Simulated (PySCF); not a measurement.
## Geometry relaxation of Si4NH9

Si4NH9, SMILES [SiH3][Si]N([SiH3])[SiH3], computed with PBE0-D3(BJ)/def2-SVP geometry optimisation, gas phase (PySCF 2.14.0).

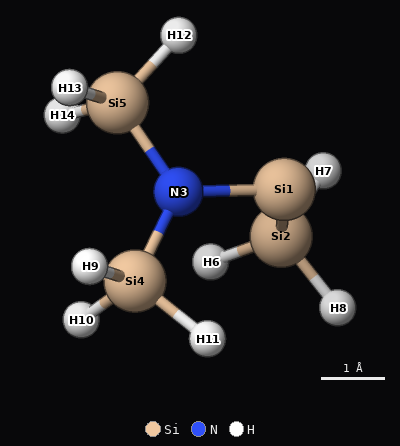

**Figure 1.** The starting structure (ball-and-stick view, seen at a tilt; atoms are numbered from 1 in the order of the input). Bond lengths as drawn: H–Si 1.45 to 1.50 Å, N–Si 1.68 to 1.79 Å and Si–Si 2.29 Å.

### The input
```
{"job": {"xc": "PBE0", "basis": "def2-SVP", "d3": "d3bj", "grid": 2, "kind": "geom", "shake": 0.01}, "charge": 0, "multiplicity": 1}
Si     0.261820     0.107863     1.646473
Si    -0.030484    -2.139628     1.334171
N      0.068765     0.881497     0.038429
Si    -1.455014     1.207242    -0.593190
Si     1.497923     1.045276    -0.950490
H     -0.277339    -2.912617     0.107012
H      1.176160    -2.797834     1.909354
H     -1.117398    -2.546091     2.215781
H     -1.494187     2.543436    -1.165558
H     -1.866681     0.194055    -1.575493
H     -2.386925     1.120915     0.581675
H      2.627967     0.879542    -0.005543
H      1.468505     2.387246    -1.562325
H      1.520411     0.014489    -1.965887
```

The first line tells a small driver script what to run in PySCF; the rest is the geometry in Å.

Launch command:
```bash
OMP_NUM_THREADS=1 python <driver script> task.json out
```

### Log
```
step   0  E = -1217.14073545  max force = 0.032366
step   1  E = -1217.15289906  max force = 0.008488
step   2  E = -1217.15557528  max force = 0.005176
step   3  E = -1217.16003211  max force = 0.005832
step   4  E = -1217.16639681  max force = 0.008590
step   5  E = -1217.17067640  max force = 0.007518
step   6  E = -1217.17118391  max force = 0.003453
step   7  E = -1217.17246646  max force = 0.001701
step   8  E = -1217.17326069  max force = 0.003691
step   9  E = -1217.17444063  max force = 0.005405
step  10  E = -1217.17544757  max force = 0.005264
step  11  E = -1217.17604523  max force = 0.001338
step  12  E = -1217.17630195  max force = 0.001830
step  13  E = -1217.17639408  max force = 0.001202
step  14  E = -1217.17644532  max force = 0.000487
step  15  E = -1217.17647223  max force = 0.000498
step  16  E = -1217.17649365  max force = 0.000486
step  17  E = -1217.17651100  max force = 0.000336
step  18  E = -1217.17652008  max force = 0.000311
optimisation converged
```

### Trajectory as extended XYZ (Å, eV, eV/Å), 8 of the 19 frames kept, from step=0 to step=18
```
14
Properties=species:S:1:pos:R:3:forces:R:3 step=0 energy=-33120.08639
Si    0.2618    0.1079    1.6465    0.1997   1.5681   0.0682
Si   -0.0305   -2.1396    1.3342    0.2280  -1.2933  -0.4580
N     0.0688    0.8815    0.0384    1.6643  -0.4981   0.8426
Si   -1.4550    1.2072   -0.5932   -1.4949  -0.2001   0.3175
Si    1.4979    1.0453   -0.9505   -0.3491   0.4094   0.7634
H    -0.2773   -2.9126    0.1070   -0.1008  -0.0126  -0.6912
H     1.1762   -2.7978    1.9094    0.3073   0.0405   0.2396
H    -1.1174   -2.5461    2.2158   -0.6768  -0.1080   0.6949
H    -1.4942    2.5434   -1.1656   -0.1020   0.6852  -0.3922
H    -1.8667    0.1941   -1.5755   -0.2602  -0.2577  -0.4369
H    -2.3869    1.1209    0.5817   -0.1565   0.0419  -0.0666
H     2.6280    0.8795   -0.0055    0.3677  -0.0255   0.0557
H     1.4685    2.3872   -1.5623    0.1699   0.2776  -0.2208
H     1.5204    0.0145   -1.9659    0.2035  -0.6275  -0.7162
14
Properties=species:S:1:pos:R:3:forces:R:3 step=3 energy=-33120.61148
Si    0.5925    0.1464    1.6285    0.2999   0.0406  -0.2246
Si   -0.3122   -2.0977    1.3872   -0.2991   0.0634   0.2131
N     0.2790    0.8462    0.0137    0.1042  -0.2265   0.2299
Si   -1.3850    0.8855   -0.5249   -0.2505  -0.2054  -0.1514
Si    1.6487    1.2584   -0.9934    0.1594   0.2656   0.0895
H    -0.8922   -2.5285    0.0739    0.0001   0.0203  -0.0121
H     0.8492   -2.9977    1.7064    0.0288   0.0351  -0.0358
H    -1.3315   -2.3353    2.4669   -0.0020  -0.0736  -0.0487
H    -1.7066    2.2233   -1.1039    0.0236   0.0171   0.0267
H    -1.7094   -0.1706   -1.5336    0.0258   0.0287  -0.0064
H    -2.2331    0.6500    0.6893    0.0023   0.0397  -0.0213
H     2.8489    1.2701   -0.0965   -0.0278   0.0109  -0.0302
H     1.4649    2.5947   -1.6355   -0.0165  -0.0099  -0.0347
H     1.8800    0.2402   -2.0634   -0.0482  -0.0059   0.0062
14
Properties=species:S:1:pos:R:3:forces:R:3 step=5 energy=-33120.90113
Si    1.1166   -0.2851    1.2938   -0.1586  -0.0040  -0.1827
Si   -0.5134   -2.0688    1.6309    0.0211   0.0541  -0.0693
N     0.4541    0.6076   -0.0862   -0.0942  -0.3866   0.2732
Si   -1.2250    0.6234   -0.6661   -0.1153   0.1151   0.2339
Si    1.6580    1.5036   -1.0127    0.2065   0.2129  -0.1493
H    -1.6710   -2.1640    0.6837    0.0215  -0.1220   0.0402
H     0.3326   -3.2941    1.4236    0.0152  -0.0194   0.0357
H    -1.0407   -2.1339    3.0324    0.0098   0.0335   0.0109
H    -1.6116    2.0476   -0.9018    0.0288   0.0043  -0.0832
H    -1.4049   -0.1412   -1.9351    0.0734  -0.0403  -0.0115
H    -2.1123    0.0614    0.3930    0.0282   0.1261  -0.0882
H     2.9103    1.5598   -0.2064   -0.0073   0.0252   0.0042
H     1.1680    2.8781   -1.3378   -0.0215  -0.0134   0.0200
H     1.9325    0.7906   -2.2964   -0.0077   0.0144  -0.0341
14
Properties=species:S:1:pos:R:3:forces:R:3 step=8 energy=-33120.97145
Si    1.1695   -0.4400    1.1503    0.1050  -0.0832  -0.0018
Si   -0.5368   -2.1031    1.6076    0.0019  -0.0783   0.0140
N     0.5080    0.5227   -0.1546    0.0098   0.1898  -0.0517
Si   -1.1933    0.5883   -0.6540    0.0113  -0.0403  -0.1074
Si    1.6544    1.5748   -1.0279   -0.1072  -0.0310   0.0991
H    -1.6915   -2.3416    0.6798    0.0325  -0.0104  -0.0055
H     0.2754   -3.3686    1.6428   -0.0215  -0.0023   0.0184
H    -1.0833   -1.9151    2.9926   -0.0124   0.0330  -0.0033
H    -1.5267    2.0019   -1.0070    0.0126   0.0019  -0.0145
H    -1.4162   -0.2640   -1.8613   -0.0369  -0.0222   0.0390
H    -2.0659    0.1423    0.4650   -0.0136   0.0517   0.0114
H     2.9327    1.6010   -0.2644    0.0068  -0.0157  -0.0015
H     1.0791    2.9473   -1.1510    0.0154   0.0099   0.0024
H     1.8878    1.0392   -2.4029   -0.0037  -0.0028   0.0015
14
Properties=species:S:1:pos:R:3:forces:R:3 step=10 energy=-33121.03096
Si    1.3065   -0.6993    0.8688    0.2170  -0.0489  -0.0461
Si   -0.5555   -2.1051    1.5076   -0.0680  -0.0828   0.1630
N     0.6023    0.4331   -0.2598   -0.0873   0.2707  -0.0674
Si   -1.1322    0.4597   -0.6258   -0.0702  -0.0797  -0.0350
Si    1.6382    1.6789   -1.0019   -0.0764  -0.1678   0.1370
H    -1.7021   -2.4648    0.6071    0.0675   0.0182  -0.0136
H     0.0740   -3.3798    1.9891   -0.0254  -0.0026  -0.0196
H    -1.1258   -1.4268    2.7246   -0.0231  -0.0290  -0.0091
H    -1.4857    1.7882   -1.2146    0.0318   0.0199  -0.0004
H    -1.4845   -0.6036   -1.6121    0.0004  -0.0009   0.0220
H    -1.9031    0.2529    0.6384    0.0011   0.0635  -0.0778
H     2.9811    1.5791   -0.3643    0.0162   0.0016  -0.0281
H     1.0427    3.0272   -0.7694    0.0130   0.0212  -0.0028
H     1.7374    1.4454   -2.4729    0.0034   0.0167  -0.0221
14
Properties=species:S:1:pos:R:3:forces:R:3 step=13 energy=-33121.05671
Si    1.3454   -0.7305    0.8158   -0.0335   0.0069  -0.0251
Si   -0.5194   -2.1265    1.5327    0.0259   0.0190   0.0402
N     0.5745    0.4469   -0.2334    0.0176  -0.0618   0.0279
Si   -1.1499    0.4660   -0.6475    0.0083   0.0063  -0.0173
Si    1.6103    1.6868   -0.9662    0.0143   0.0508  -0.0238
H    -1.6475   -2.4547    0.6012    0.0002   0.0066  -0.0123
H     0.0799   -3.4205    1.9944   -0.0010  -0.0005   0.0004
H    -1.1011   -1.4539    2.7452   -0.0189  -0.0166  -0.0021
H    -1.4329    1.7534   -1.3550   -0.0053  -0.0004  -0.0051
H    -1.4937   -0.6689   -1.5512    0.0014   0.0047  -0.0025
H    -1.9728    0.3919    0.5936    0.0013  -0.0029   0.0096
H     2.9899    1.5035   -0.4336   -0.0022  -0.0081  -0.0003
H     1.0978    3.0483   -0.6271    0.0041  -0.0042   0.0073
H     1.6127    1.5433   -2.4541   -0.0121   0.0002   0.0031
14
Properties=species:S:1:pos:R:3:forces:R:3 step=15 energy=-33121.05884
Si    1.3512   -0.7291    0.8179    0.0074  -0.0031   0.0244
Si   -0.5134   -2.1205    1.5498   -0.0035  -0.0076  -0.0098
N     0.5775    0.4419   -0.2323    0.0127   0.0126  -0.0256
Si   -1.1457    0.4617   -0.6523    0.0040   0.0018  -0.0028
Si    1.6048    1.6922   -0.9668   -0.0179  -0.0135   0.0052
H    -1.6103   -2.4571    0.5830    0.0009  -0.0001   0.0018
H     0.0868   -3.4123    2.0170    0.0017   0.0034   0.0031
H    -1.1429   -1.4678    2.7479   -0.0001   0.0065  -0.0015
H    -1.4236    1.7420   -1.3751   -0.0017   0.0014   0.0050
H    -1.4873   -0.6802   -1.5476   -0.0042   0.0018  -0.0025
H    -1.9718    0.4016    0.5879   -0.0012  -0.0044  -0.0006
H     2.9975    1.4795   -0.4823    0.0018  -0.0017  -0.0024
H     1.1176    3.0487   -0.5758    0.0036   0.0012   0.0054
H     1.5529    1.5847   -2.4565   -0.0035   0.0016   0.0003
14
Properties=species:S:1:pos:R:3:forces:R:3 step=18 energy=-33121.06014
Si    1.3589   -0.7180    0.8368    0.0004   0.0057  -0.0036
Si   -0.5073   -2.1111    1.5608   -0.0018  -0.0024  -0.0021
N     0.5830    0.4320   -0.2367   -0.0160   0.0026   0.0082
Si   -1.1414    0.4533   -0.6528   -0.0042  -0.0047   0.0031
Si    1.5984    1.6882   -0.9749    0.0119  -0.0030   0.0017
H    -1.5506   -2.4976    0.5537    0.0017  -0.0028  -0.0006
H     0.0951   -3.3748    2.0966   -0.0034  -0.0018   0.0002
H    -1.2066   -1.4337    2.7051    0.0049   0.0034   0.0006
H    -1.4292    1.7530   -1.3358    0.0014   0.0014   0.0023
H    -1.4815   -0.6632   -1.5805    0.0041  -0.0013  -0.0009
H    -1.9648    0.3518    0.5864    0.0003   0.0000  -0.0033
H     3.0070    1.4406   -0.5567    0.0000   0.0006  -0.0027
H     1.1527    3.0405   -0.5238    0.0007   0.0010  -0.0013
H     1.4793    1.6241   -2.4631   -0.0001   0.0013  -0.0017
```

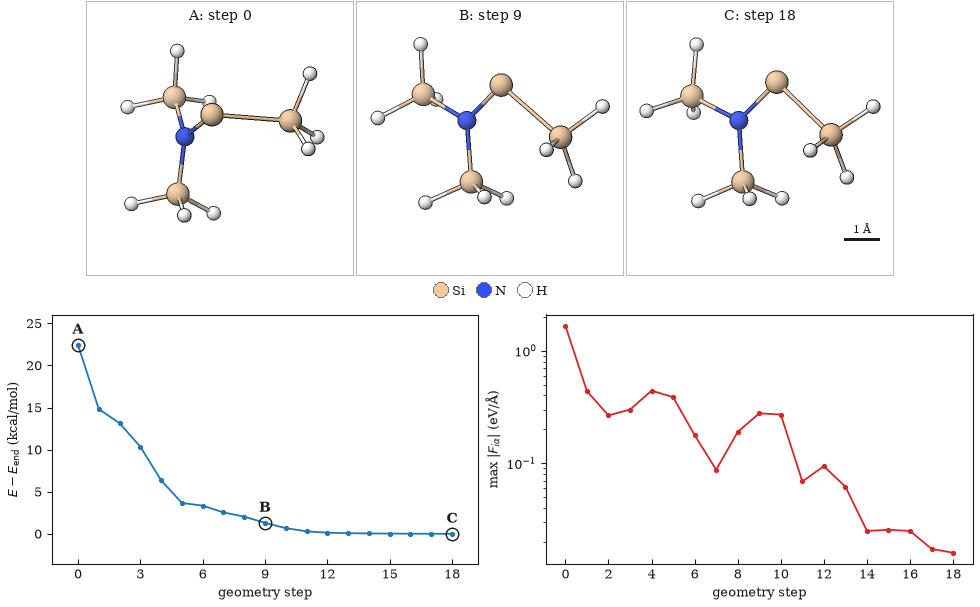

**Figure 2.** Frames of the relaxation (ball-and-stick view, seen at a tilt) above the curves, on which the letters mark them (steps are counted from 0).

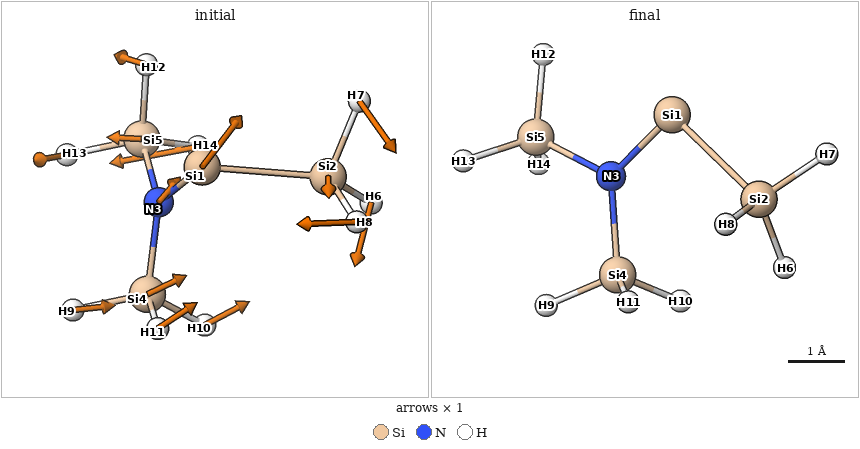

**Figure 3.** Before (left) and after (right) the relaxation, at one scale (ball-and-stick view, seen at a tilt). The orange arrows give the displacements, at true length. After 18 geometry steps the energy has fallen by 22.5 kcal/mol. The largest force component goes from 1.7 to 0.016 eV/Å. The atom that moves furthest after the best rigid fit is H14 (1.69 Å). Largest moves by element: H 1.69 Å, Si 1.60 Å, N 0.74 Å. Distances before and after: Si1–Si2 2.288 → 2.439 Å, N3–Si4 1.681 → 1.774 Å, Si5–H14 1.447 → 1.494 Å, Si2–H8 1.457 → 1.502 Å. Among the angles that change: Si1–Si2–H6 130.7° → 118.7°, N3–Si4–H11 104.9° → 109.9°, H6–Si2–H7 103.0° → 107.6°. (Atoms are counted from 1 in the order of the input.)

### Summary

```tsv
quantity	value
outcome	converged
total energy	−1217.176520 hartree
dipole moment	1.50 D
point group	C1
hardware	1 CPU thread, shared host
wall time	3.1 min
peak memory	0.68 GiB
```

Hardware used: one thread of Arm Neoverse V2. The machine was shared with other jobs.
